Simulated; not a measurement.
# Calculations on C$_{2}$H$_{8}$OSiTe

Part 1: Relaxation

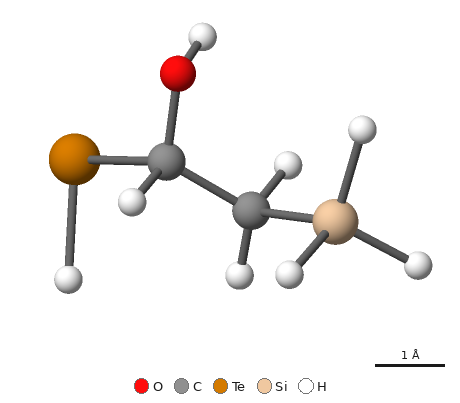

C$_{2}$H$_{8}$OSiTe, before the relaxation. A ball-and-stick model, seen at a tilt.

The run was meant to prepare an end point of a later path (hydrogen shift) calculation, from a guessed geometry; whether the relaxed structure still is that end point isn't judged here.

Theory: RKS revPBE/def2-SVP.

Input
```yaml
crystal:
  periodic: [false, false, false]
  atoms:
    - { symbol: O, position_ang: [-0.1529, 0.0912, 1.8993] }
    - { symbol: C, position_ang: [0.5836, -0.2929, 0.8074] }
    - { symbol: Te, position_ang: [1.4068, -2.2212, 1.2201] }
    - { symbol: C, position_ang: [-0.1559, -0.3359, -0.4901] }
    - { symbol: Si, position_ang: [-0.8585, 1.3423, -0.9993] }
    - { symbol: H, position_ang: [-0.8642, -0.5662, 2.0584] }
    - { symbol: H, position_ang: [1.4596, 0.4216, 0.6856] }
    - { symbol: H, position_ang: [2.3999, -2.1421, -0.2423] }
    - { symbol: H, position_ang: [-1.0914, -1.0146, -0.3213] }
    - { symbol: H, position_ang: [0.4098, -0.7271, -1.2878] }
    - { symbol: H, position_ang: [-1.6202, 1.2418, -2.2207] }
    - { symbol: H, position_ang: [0.2978, 2.269, -1.1483] }
    - { symbol: H, position_ang: [-1.7941, 1.8994, 0.054] }
basis:
  gaussian: { orbitals: def2-SVP }
hamiltonian:
  xc: revpbe
relax:
  f_tol: 0.02
  max_steps: 50
output:
  orbitals: {}
```

Command:
```bash
dft run input.yaml --threads 2 --pin off --max-ram 3072MiB --backend cpu --events-out ev --progress --plain --runs-dir out
```

Q: Where does the relaxation end?

A: The atom that moves furthest after the best rigid fit is H8 (1.16 Å). Largest moves by element: H 1.16 Å, Te 0.33 Å, O 0.25 Å, C 0.20 Å, Si 0.14 Å. Near-neighbour distances that change, for instance: C2–Te3 2.137 → 2.293 Å, Te3–H8 1.769 → 1.685 Å, Si5–H11 1.443 → 1.507 Å, C4–H10 1.053 → 1.110 Å. Bond angles that change, for instance: C2–C4–H9 106.7° → 111.2°, C2–Te3–H8 90.9° → 94.7°, C2–C4–H10 113.7° → 110.1°. Among other motions, groups turn about C2–Te3 by about 50°. The energy falls by 54.4 kJ/mol in 13 accepted moves (17 points after the start). Largest force component: 3.4 eV/Å at the start, 0.0076 eV/Å at the end. The line search rejected the trial steps at points 5, 10, 12, 16 of the run, counted from 0. The forces were under the threshold at step 13 (counted from 0), but the run went on from there.

History of the run:

```
step  E − E(0), kJ/mol  largest force component, eV/Å      note
   0              0.00                         3.3691          
   1            -41.26                         0.9935          
   2            -48.65                         0.2935          
   3            -50.62                         0.2408          
   4            -51.03                         0.4732          
   5            -50.97                         0.3231  rejected
   6            -52.40                         0.0422          
   7            -52.93                         0.0254          
   8            -53.50                         0.1264          
   9            -53.66                         0.2968          
  10            -48.75                         1.0704  rejected
  11            -54.18                         0.0638          
  12            -53.80                         0.2100  rejected
  13            -54.32                         0.0127          
  14            -54.38                         0.0207          
  15            -54.40                         0.0255          
  16            -54.40                         0.0646  rejected
  17            -54.42                         0.0076
```

The structure at the end:

```xyz
13

O     0.0152    0.2771    1.8795
C     0.7547   -0.1919    0.7849
Te    1.7090   -2.1993    1.3501
C    -0.0269   -0.2762   -0.5280
Si   -0.9833    1.3466   -0.9304
H    -0.7524   -0.3182    1.9967
H     1.6249    0.4857    0.6887
H     1.5059   -2.8840   -0.1759
H    -0.7641   -1.1095   -0.5056
H     0.6640   -0.4940   -1.3697
H    -1.4446    1.2832   -2.3635
H    -0.0863    2.5426   -0.7585
H    -2.1957    1.5032   -0.0534
```

The end point in the same view:

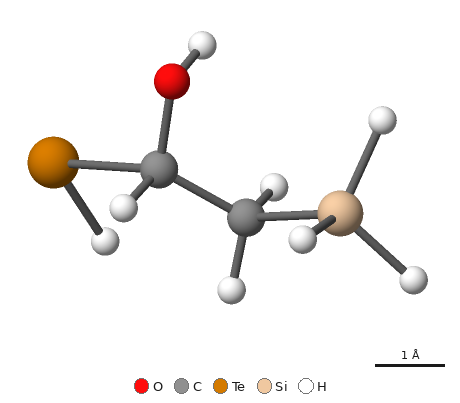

Part 2: Relaxation

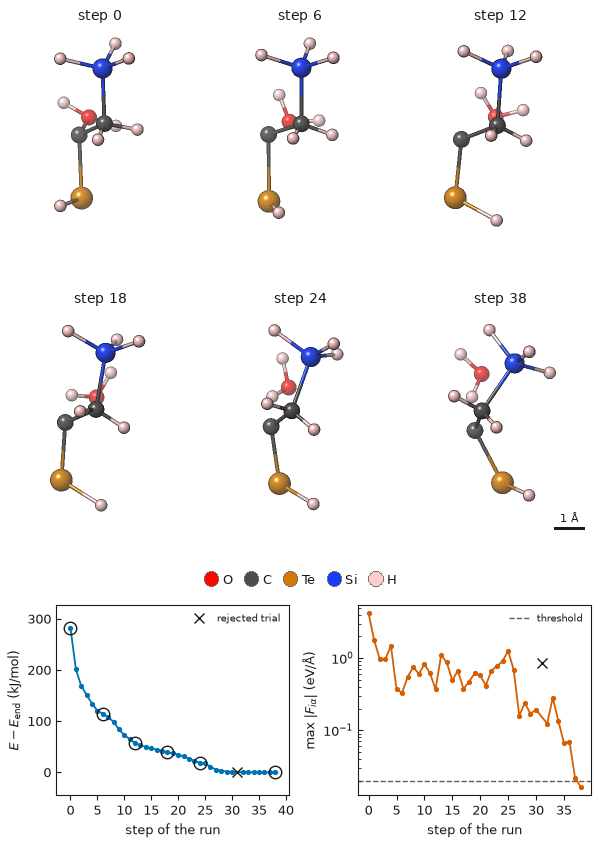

Frames of a relaxation of C₂H₈OSiTe, marked on the history of the run. A ball-and-stick model, seen from a free direction.

The run was meant to prepare an end point of a later path (hydrogen shift) calculation, from a guessed geometry; whether the relaxed structure still is that end point isn't judged here.

Level of theory: RKS revPBE/def2-SVP.

Input
```yaml
crystal:
  periodic: [false, false, false]
  atoms:
    - { symbol: O, position_ang: [-0.1529, 0.0912, 1.8993] }
    - { symbol: C, position_ang: [0.5836, -0.2929, 0.8074] }
    - { symbol: Te, position_ang: [1.4068, -2.2212, 1.2201] }
    - { symbol: C, position_ang: [-0.1559, -0.3359, -0.4901] }
    - { symbol: Si, position_ang: [-0.8585, 1.3423, -0.9993] }
    - { symbol: H, position_ang: [-0.8642, -0.5662, 2.0584] }
    - { symbol: H, position_ang: [0.35315, 0.91091, 2.12751] }
    - { symbol: H, position_ang: [2.3999, -2.1421, -0.2423] }
    - { symbol: H, position_ang: [-1.0914, -1.0146, -0.3213] }
    - { symbol: H, position_ang: [0.4098, -0.7271, -1.2878] }
    - { symbol: H, position_ang: [-1.6202, 1.2418, -2.2207] }
    - { symbol: H, position_ang: [0.2978, 2.269, -1.1483] }
    - { symbol: H, position_ang: [-1.7941, 1.8994, 0.054] }
basis:
  gaussian: { orbitals: def2-SVP }
hamiltonian:
  xc: revpbe
relax:
  f_tol: 0.02
  max_steps: 50
```

Launched with:
```bash
dft run input.yaml --threads 2 --pin off --max-ram 3072MiB --backend cpu --events-out ev --progress --plain --runs-dir out
```

Question: What happens along the run?

Answer: The energy falls by 282.5 kJ/mol in 37 accepted moves (38 points after the start). The largest force component goes from 4.1 to 0.016 eV/Å. The line search rejected the trial step at point 31 of the run, counted from 0. The largest move after the best rigid fit is that of H6, 2.61 Å. Largest moves by element: H 2.61 Å, O 1.11 Å, C 0.87 Å, Te 0.71 Å, Si 0.65 Å. Some distances before and after: O1–C2 1.372 → 2.850 Å, O1–Te3 2.871 → 4.067 Å, C2–Te3 2.137 → 2.035 Å, C4–Si5 1.889 → 1.963 Å. Bonds break, among them: O1–C2 (1.37 → 2.85 Å). Bond angles that change, for instance: H6–O1–H7 152.6° → 101.5°, C2–Te3–H8 90.9° → 104.9°, C2–C4–H9 106.7° → 120.7°. Among other motions, groups turn about C2–C4 by about 85°, C2–Te3 by about 60°, C4–Si5 by about 20°. From step 0 to 6: H8 moves most (0.66 Å), energy −167.8 kJ/mol. From step 6 to 12: H8 moves most (0.83 Å), energy −57.7 kJ/mol. From step 12 to 18: H6 moves most (0.81 Å), energy −17.8 kJ/mol. From step 18 to 24: H6 moves most (1.13 Å), energy −20.5 kJ/mol. From step 24 to 38: H6 moves most (0.91 Å), energy −18.6 kJ/mol.

| step | E − E(0), kJ/mol | largest force component, eV/Å | note |
| --- | --- | --- | --- |
| 0 | 0.00 | 4.1461 |  |
| 1 | -81.06 | 1.7499 |  |
| 2 | -113.54 | 0.9699 |  |
| 3 | -131.21 | 0.9633 |  |
| 4 | -148.06 | 1.4739 |  |
| 5 | -161.83 | 0.3721 |  |
| 6 | -167.80 | 0.3294 |  |
| 7 | -174.38 | 0.5477 |  |
| 8 | -183.83 | 0.7519 |  |
| 9 | -198.35 | 0.6019 |  |
| 10 | -209.80 | 0.8228 |  |
| 11 | -217.31 | 0.6169 |  |
| 13 | -229.42 | 1.1034 |  |
| 14 | -232.74 | 0.8728 |  |
| 16 | -237.85 | 0.6689 |  |
| 17 | -240.37 | 0.3740 |  |
| 19 | -245.43 | 0.6112 |  |
| 20 | -248.22 | 0.5768 |  |
| 22 | -255.85 | 0.6678 |  |
| 23 | -259.82 | 0.7733 |  |
| 25 | -264.39 | 1.2498 |  |
| 26 | -271.76 | 0.6878 |  |
| 28 | -279.19 | 0.2383 |  |
| 29 | -280.93 | 0.1697 |  |
| 31 | -280.99 | 0.8456 | rejected |
| 32 | -282.05 | 0.1239 |  |
| 34 | -282.33 | 0.1355 |  |
| 35 | -282.38 | 0.0667 |  |
| 37 | -282.45 | 0.0220 |  |
| 38 | -282.47 | 0.0165 |  |

Part 3: Path

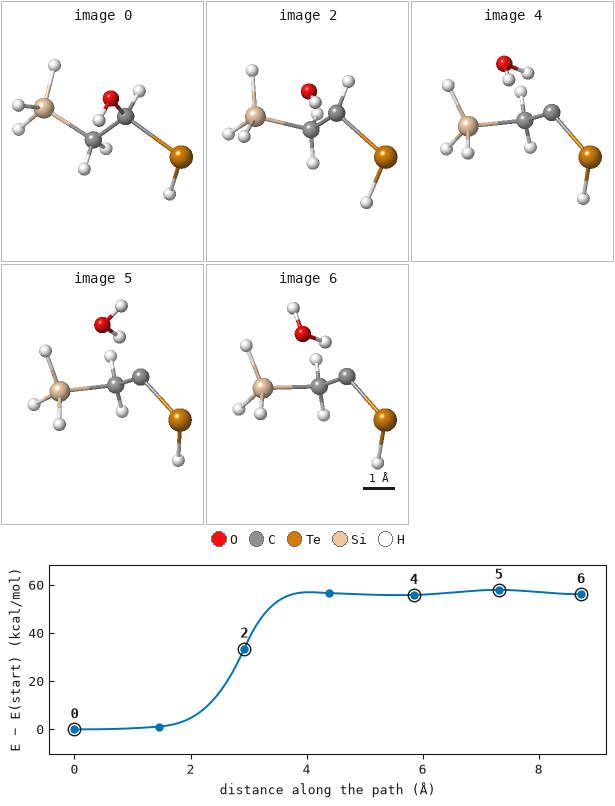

A search for the minimum-energy path of C2H8OSiTe by the nudged elastic band. Images are numbered from 0 (start) to 6 (end). Style: ball-and-stick. Shown from a free direction.

Method: RKS revPBE/def2-SVP. Settings: 5 movable images; climbing image; force threshold 0.03 eV/Å; iteration limit 60; starting path through a guess of the saddle point.

**Read off the barrier and say what moves.**

The highest point, image 5, lies 58.0 kcal/mol above the start and 1.8 kcal/mol above the end; the end is at +56.1 kcal/mol relative to the start. The path has more than one stage, and so few images may leave a stage unresolved. Breaking: C–H (1.11 → 1.93 Å), C–O (1.40 → 2.85 Å). Forming: H–O (2.01 → 1.00 Å). The band converged in 34 iterations. The largest component of the band force went from 450 to 0.025 eV/Å. The climbing image converged on the top of the path. Its vibrational analysis gives one imaginary mode (202i cm⁻¹), as a transition state must have.

Wall-clock times: revPBE/def2-SVP relaxation (2 runs, 13 atoms), 41 to 85 s each; revPBE/def2-SVP vibrational analysis, 94 s; revPBE/def2-SVP path search (13 atoms), 5.7 min. They ran on 2 threads of Intel Xeon Platinum 8488C (Sapphire Rapids). This isn't a like-for-like benchmark. The hosts were shared, so the times are rough. The program was a development build.
